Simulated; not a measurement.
WH6BrOF: geometry relaxation (part 1 of 2)

WH6BrOF, computed with RKS r2SCANh-D4/def2-SVP.

The input holds or restrains some coordinates. It belongs to a series of runs on one base structure; here: pulled along the bonds that form and break, towards end A. Figures and captions count atoms from 1; the log counts them from 0 in places.

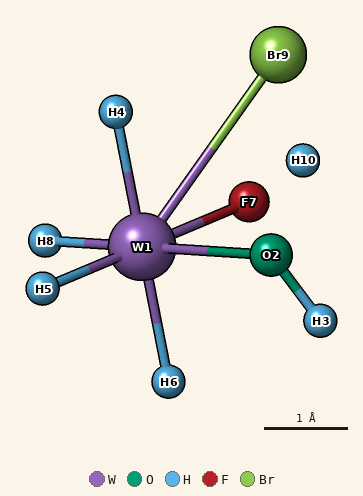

The input geometry (ball-and-stick view, seen at a tilt; atoms are numbered from 1 in the order of the input). Sticks mark near contacts.

Summary

| quantity | value |
| --- | --- |
| outcome | converged under the restraints of the input |
| total energy | −76719.5916 eV |
| mean-field energy | −76719.5335 eV |
| largest force (length of the vector) at the end, held atoms and coordinates included | 1.565 eV/Å |
| hardware | 4 threads of Arm Neoverse V2, 24 GiB of memory available, shared host |
| wall time | 84 s (CPU time 5.3 min) |
| peak memory | 0.36 GiB |

Input file
```yaml
crystal:
  periodic: [false, false, false]
  atoms:
    - { symbol: W, position_ang: [0.0, 0.0, 0.0] }
    - { symbol: O, position_ang: [0.0, 0.0, 2.29] }
    - { symbol: H, position_ang: [-0.9095, -0.2814, 2.6271] }
    - { symbol: H, position_ang: [1.72, 0.0, 0.0] }
    - { symbol: H, position_ang: [0.0, 1.72, 0.0] }
    - { symbol: H, position_ang: [-1.72, 0.0, 0.0] }
    - { symbol: F, position_ang: [0.0, -1.85, 0.0] }
    - { symbol: H, position_ang: [0.0, 0.0, -1.72] }
    - { symbol: Br, position_ang: [1.8798, -1.9708, 0.905] }
    - { symbol: H, position_ang: [0.9046, -0.9484, 2.1267] }
basis:
  gaussian: { orbitals: def2-SVP }
hamiltonian:
  xc: r2scanh
  dispersion: d4
relax:
  f_tol: 0.15
  max_steps: 25
  restrain:
    - { distance: [0, 8], at: 3.77, k: 30.0 }
    - { distance: [9, 1], at: 2.21, k: 30.0 }
    - { distance: [0, 1], at: 1.94, k: 30.0 }
    - { distance: [9, 8], at: 1.55, k: 30.0 }
```

Run as:
```bash
dft run input.yaml --threads 4 --pin off --max-ram 5120MiB --backend cpu --events-out ev --progress --plain --runs-dir out
```

What the program printed
```
The last accepted step is kept in [file] (removed where the run ends without a failure and the disk answers)
Engine: dft, aarch64-unknown-linux-gnu
Functional definition: r2SCANh
  parameter a = 0.1
  parameter k0 = 0.174
  parameter k1 = 0.065
  parameter a1 = 4.9479
  exchange = (1 - a)*r2scan_x(k0 = k0, k1 = k1, a1 = a1) + a*exact_x
  correlation = r2scan_c
1293 factors; integrals over basis functions are off by at most 3.7e-4 eV
mean field evaluation 1: about -76706.6745 eV, gradient 5.2e1 eV
mean field evaluation 2: about -76600.4080 eV, gradient 2.0e2 eV
mean field evaluation 4: about -76680.8834 eV, gradient 1.0e2 eV
mean field evaluation 8: about -76711.9270 eV, gradient 1.5e0 eV
mean field evaluation 16: about -76711.9595 eV, gradient 3.7e-3 eV
mean field -76711.95946208 eV, -2819.1125129978 hartree, gradient 7.9e-5 eV, S^2 0.000000; 1 other end points of the search recorded, 0 dependent functions left out
the calculation of the forces begins
reference -76711.95948064 eV, -2819.1125136798 hartree; 36, 36 occupied and 86, 86 virtual orbitals, 1293 factors
relax step   1: F+E_penalty+E_count = -76712.02132955 eV  Δ(F+E_penalty+E_count) = +0.000e0 eV  max|allowed force component| = 6.075e0 eV/Å  E_restraint = 27.36473771 eV  max|allowed force component, restraints' pulls added| = 2.309e1 eV/Å  Δτ_max = 0.0000 Å  (55 SCF iters, accepted)
  distance W 0 - Br 8 = 2.8700 Å
  distance H 9 - O 1 = 1.3208 Å
  distance W 0 - O 1 = 2.2900 Å
  distance H 9 - Br 8 = 1.8679 Å
these checks for a lower state are left out or cut short: starts, cluster_reference, orbital_swaps, neighbouring_geometries, increment
1293 factors; integrals over basis functions are off by at most 5.1e-4 eV
mean field evaluation 32: about -76712.7746 eV, gradient 1.3e-1 eV
mean field -76712.80008023 eV, -2819.1434051449 hartree, gradient 2.4e-5 eV, S^2 0.000000; 0 other end points of the search recorded, 0 dependent functions left out
[... from here on the field's lines of each further geometry are left out, up to the last ...]
relax step   2: F+E_penalty+E_count = -76712.86144107 eV  Δ(F+E_penalty+E_count) = -8.401e-1 eV  max|allowed force component| = 5.887e0 eV/Å  E_restraint = 12.96360119 eV  max|allowed force component, restraints' pulls added| = 1.743e1 eV/Å  Δτ_max = 0.1949 Å  (52 SCF iters, accepted)
relax step   3: F+E_penalty+E_count = -76714.03203200 eV  Δ(F+E_penalty+E_count) = -1.171e0 eV  max|allowed force component| = 4.904e0 eV/Å  E_restraint = 4.08686684 eV  max|allowed force component, restraints' pulls added| = 9.271e0 eV/Å  Δτ_max = 0.1949 Å  (51 SCF iters, accepted)
relax step   4: F+E_penalty+E_count = -76715.36912040 eV  Δ(F+E_penalty+E_count) = -1.337e0 eV  max|allowed force component| = 3.353e0 eV/Å  E_restraint = 0.58976264 eV  max|allowed force component, restraints' pulls added| = 3.937e0 eV/Å  Δτ_max = 0.1901 Å  (46 SCF iters, accepted)
relax step   5: F+E_penalty+E_count = -76716.70340095 eV  Δ(F+E_penalty+E_count) = -1.334e0 eV  max|allowed force component| = 1.914e0 eV/Å  E_restraint = 0.06645314 eV  max|allowed force component, restraints' pulls added| = 1.305e0 eV/Å  Δτ_max = 0.1950 Å  (42 SCF iters, accepted)
relax step   6: F+E_penalty+E_count = -76717.45379359 eV  Δ(F+E_penalty+E_count) = -7.504e-1 eV  max|allowed force component| = 1.358e0 eV/Å  E_restraint = 0.02706055 eV  max|allowed force component, restraints' pulls added| = 1.037e0 eV/Å  Δτ_max = 0.1990 Å  (40 SCF iters, accepted)
relax step   7: F+E_penalty+E_count = -76717.95434375 eV  Δ(F+E_penalty+E_count) = -5.006e-1 eV  max|allowed force component| = 1.267e0 eV/Å  E_restraint = 0.02718473 eV  max|allowed force component, restraints' pulls added| = 6.588e-1 eV/Å  Δτ_max = 0.1950 Å  (39 SCF iters, accepted)
relax step   8: F+E_penalty+E_count = -76718.31843079 eV  Δ(F+E_penalty+E_count) = -3.641e-1 eV  max|allowed force component| = 1.156e0 eV/Å  E_restraint = 0.03645423 eV  max|allowed force component, restraints' pulls added| = 7.467e-1 eV/Å  Δτ_max = 0.1968 Å  (37 SCF iters, accepted)
relax step   9: F+E_penalty+E_count = -76718.57171696 eV  Δ(F+E_penalty+E_count) = -2.533e-1 eV  max|allowed force component| = 1.505e0 eV/Å  E_restraint = 0.04121099 eV  max|allowed force component, restraints' pulls added| = 1.505e0 eV/Å  Δτ_max = 0.1935 Å  (38 SCF iters, accepted)
relax step  10: F+E_penalty+E_count = -76718.76071111 eV  Δ(F+E_penalty+E_count) = -1.890e-1 eV  max|allowed force component| = 2.122e0 eV/Å  E_restraint = 0.04504111 eV  max|allowed force component, restraints' pulls added| = 2.122e0 eV/Å  Δτ_max = 0.1943 Å  (39 SCF iters, accepted)
relax step  11: F+E_penalty+E_count = -76718.89111862 eV  Δ(F+E_penalty+E_count) = -1.304e-1 eV  max|allowed force component| = 2.317e0 eV/Å  E_restraint = 0.04250606 eV  max|allowed force component, restraints' pulls added| = 2.317e0 eV/Å  Δτ_max = 0.1821 Å  (37 SCF iters, accepted)
relax step  12: F+E_penalty+E_count = -76719.03468080 eV  Δ(F+E_penalty+E_count) = -1.436e-1 eV  max|allowed force component| = 1.196e0 eV/Å  E_restraint = 0.04219688 eV  max|allowed force component, restraints' pulls added| = 9.973e-1 eV/Å  Δτ_max = 0.2000 Å  (43 SCF iters, accepted)
relax step  13: F+E_penalty+E_count = -76719.19099597 eV  Δ(F+E_penalty+E_count) = -1.563e-1 eV  max|allowed force component| = 1.152e0 eV/Å  E_restraint = 0.04585551 eV  max|allowed force component, restraints' pulls added| = 3.881e-1 eV/Å  Δτ_max = 0.1940 Å  (38 SCF iters, accepted)
relax step  14: F+E_penalty+E_count = -76719.33037427 eV  Δ(F+E_penalty+E_count) = -1.394e-1 eV  max|allowed force component| = 1.140e0 eV/Å  E_restraint = 0.04599961 eV  max|allowed force component, restraints' pulls added| = 7.571e-1 eV/Å  Δτ_max = 0.2000 Å  (33 SCF iters, accepted)
relax step  15: F+E_penalty+E_count = -76719.44090947 eV  Δ(F+E_penalty+E_count) = -1.105e-1 eV  max|allowed force component| = 1.136e0 eV/Å  E_restraint = 0.04356382 eV  max|allowed force component, restraints' pulls added| = 7.027e-1 eV/Å  Δτ_max = 0.1949 Å  (37 SCF iters, accepted)
relax step  16: F+E_penalty+E_count = -76719.52873141 eV  Δ(F+E_penalty+E_count) = -8.782e-2 eV  max|allowed force component| = 1.166e0 eV/Å  E_restraint = 0.04267673 eV  max|allowed force component, restraints' pulls added| = 9.534e-1 eV/Å  Δτ_max = 0.1951 Å  (35 SCF iters, accepted)
relax step  17: F+E_penalty+E_count = -76719.55008645 eV  Δ(F+E_penalty+E_count) = -2.136e-2 eV  max|allowed force component| = 1.204e0 eV/Å  E_restraint = 0.04183972 eV  max|allowed force component, restraints' pulls added| = 8.450e-1 eV/Å  Δτ_max = 0.0851 Å  (30 SCF iters, accepted)
relax step  18: F+E_penalty+E_count = -76719.53259325 eV  Δ(F+E_penalty+E_count) = +1.749e-2 eV  max|allowed force component| = 1.456e0 eV/Å  E_restraint = 0.03702659 eV  max|allowed force component, restraints' pulls added| = 6.946e-1 eV/Å  Δτ_max = 0.2000 Å  (37 SCF iters, rejected (line search))
relax step  19: F+E_penalty+E_count = -76719.58334755 eV  Δ(F+E_penalty+E_count) = -3.326e-2 eV  max|allowed force component| = 1.272e0 eV/Å  E_restraint = 0.04509326 eV  max|allowed force component, restraints' pulls added| = 3.115e-1 eV/Å  Δτ_max = 0.0955 Å  (31 SCF iters, accepted)
the calculation of the forces begins
reference -76719.53349125 eV, -2819.3908534358 hartree; 36, 36 occupied and 86, 86 virtual orbitals, 1293 factors
relax step  20: F+E_penalty+E_count = -76719.59154586 eV  Δ(F+E_penalty+E_count) = -8.198e-3 eV  max|allowed force component| = 1.389e0 eV/Å  E_restraint = 0.04267354 eV  max|allowed force component, restraints' pulls added| = 8.117e-2 eV/Å  Δτ_max = 0.1000 Å  (31 SCF iters, accepted)
  distance W 0 - Br 8 = 3.7707 Å
  distance H 9 - O 1 = 2.2094 Å
  distance W 0 - O 1 = 1.9212 Å
  distance H 9 - Br 8 = 1.5001 Å
1293 factors; integrals over basis functions are off by at most 7.4e-4 eV
mean field evaluation 192: about -76719.5326 eV, gradient 6.0e-1 eV
```

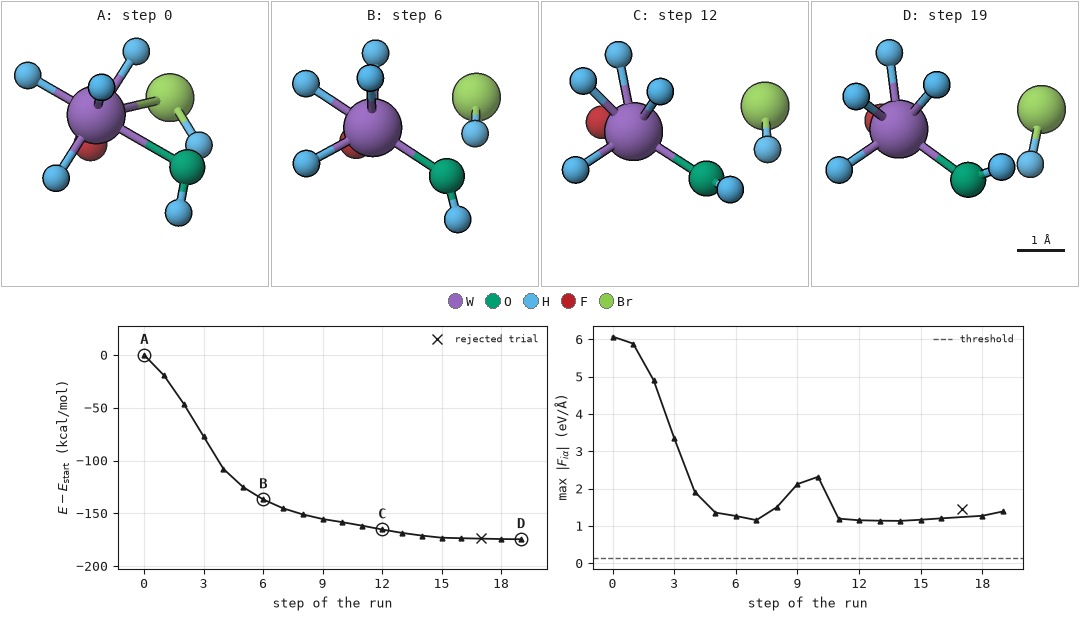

Frames of the restrained relaxation (ball-and-stick view, seen at a tilt) above the curves, on which the letters mark them (the first geometry is step 0 here and step 1 in the log).

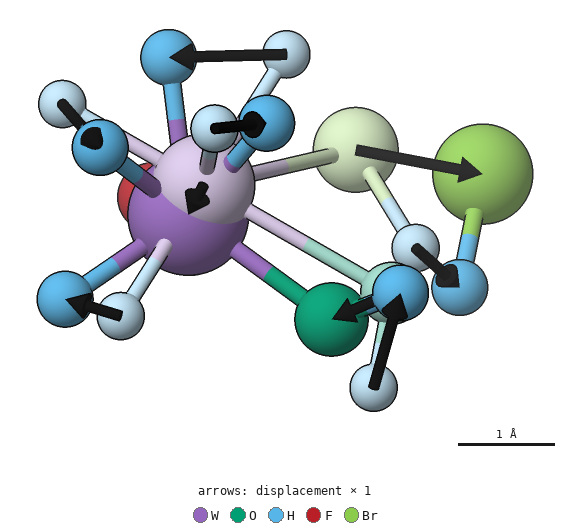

Start (faint) and end (solid) with the displacements as black arrows, at true length (ball-and-stick view, seen at a tilt). The two geometries are laid on each other by the best rigid fit. Over 19 geometry steps the energy falls by 174.6 kcal/mol. The largest force component goes from 6.1 to 1.4 eV/Å. The line search rejected the trial step at point 17 (counted from 0) and went back. The largest move after the best rigid fit is that of Br9, 1.36 Å. Largest moves by element: Br 1.36 Å, H 1.34 Å, F 0.73 Å, O 0.69 Å, W 0.41 Å. Among the contacts that change: W1–Br9 2.870 → 3.771 Å, W1–O2 2.290 → 1.921 Å, Br9–H10 1.868 → 1.500 Å, W1–H4 1.720 → 1.665 Å. Bonds break: W1–Br9 (2.87 → 3.77 Å). Among the angles that change: H4–W1–H6 180.0° → 116.6°, O2–W1–H8 180.0° → 119.4°, H5–W1–F7 180.0° → 133.0°. (Atoms are counted from 1 in the order of the input.)

```
mean field -76719.53347311 eV, -2819.3908527692 hartree, gradient 1.5e-5 eV, S^2 0.000000; 1 other end points of the search recorded, 0 dependent functions left out
the calculation of the forces begins
reference -76719.53349125 eV, -2819.3908534358 hartree; 36, 36 occupied and 86, 86 virtual orbitals, 1293 factors
Total energy: -76719.59156400 eV, -2819.3929875701 hartree
Atom 0 at    -0.279072    -0.297943     0.006720 Å, force    -0.085361     0.096391     0.564981 eV/Å
Atom 1 at    -0.487552    -0.210470     1.914542 Å, force     0.140027     0.027681    -0.501309 eV/Å
Atom 2 at    -0.078035     0.453693     2.484653 Å, force    -0.054910    -0.077838    -0.081168 eV/Å
Atom 3 at     0.924820     0.220412    -1.020320 Å, force    -0.002521    -0.008621     0.007671 eV/Å
Atom 4 at     0.539383     1.106330     0.403370 Å, force     0.011569    -0.014484    -0.018915 eV/Å
Atom 5 at    -1.866029    -0.092148    -0.524783 Å, force     0.010449    -0.009989    -0.009223 eV/Å
Atom 6 at     0.270147    -1.933496    -0.723337 Å, force    -0.013282    -0.016956     0.010996 eV/Å
Atom 7 at    -0.628268     1.051895    -0.921306 Å, force    -0.009531     0.007612     0.016992 eV/Å
Atom 8 at     2.412789    -1.996681     2.028245 Å, force    -1.385254     0.402621     0.606233 eV/Å
Atom 9 at     1.066718    -1.632193     2.581018 Å, force     1.388815    -0.406417    -0.596258 eV/Å
Dipole moment:    -0.203679     0.212809     0.436396 e Å
```

Trajectory as extended XYZ (Å, eV, eV/Å), 20 frames, from step=1 to step=20
```
10
Properties=species:S:1:pos:R:3:forces:R:3 step=1 energy=-76712.02133
W     0.0000    0.0000    0.0000    0.1164  -2.4847   4.3654
O     0.0000    0.0000    2.2900    0.1046  -2.1199  -1.2435
H    -0.9095   -0.2814    2.6271    1.7928   0.2907  -0.2597
H     1.7200    0.0000    0.0000    1.7969   1.5217  -2.4026
H     0.0000    1.7200    0.0000   -0.0875   0.5351   0.0288
H    -1.7200    0.0000    0.0000   -0.9932   1.4442  -1.3199
F     0.0000   -1.8500    0.0000   -6.0747  -1.2683  -3.3916
H     0.0000    0.0000   -1.7200    0.0807   0.1564   0.2886
Br    1.8798   -1.9708    0.9050    5.1404   0.6376   3.6293
H     0.9046   -0.9484    2.1267   -1.8763   1.2873   0.3051
10
Properties=species:S:1:pos:R:3:forces:R:3 step=2 energy=-76712.86144
W    -0.1040    0.0736    0.0468    2.2905  -4.5907   5.8868
O    -0.0786    0.0776    2.2223   -0.3826  -1.3283  -1.7400
H    -0.9075   -0.2802    2.6295    0.8663   0.4461  -0.0457
H     1.7291    0.0158   -0.0242    0.2916   0.6036  -2.4465
H    -0.0021    1.7313    0.0009    0.3063   1.5262  -0.3757
H    -1.7382    0.0159   -0.0136   -2.2867   0.8995  -2.2956
F    -0.0377   -1.8415   -0.0209   -2.8810   1.3239  -1.8390
H     0.0001    0.0025   -1.7134   -0.2854   0.3229   0.7436
Br    2.0020   -2.0610    1.0271    1.7976   1.2949   3.0395
H     1.0118   -1.0646    2.0741    0.2834  -0.4981  -0.9275
```
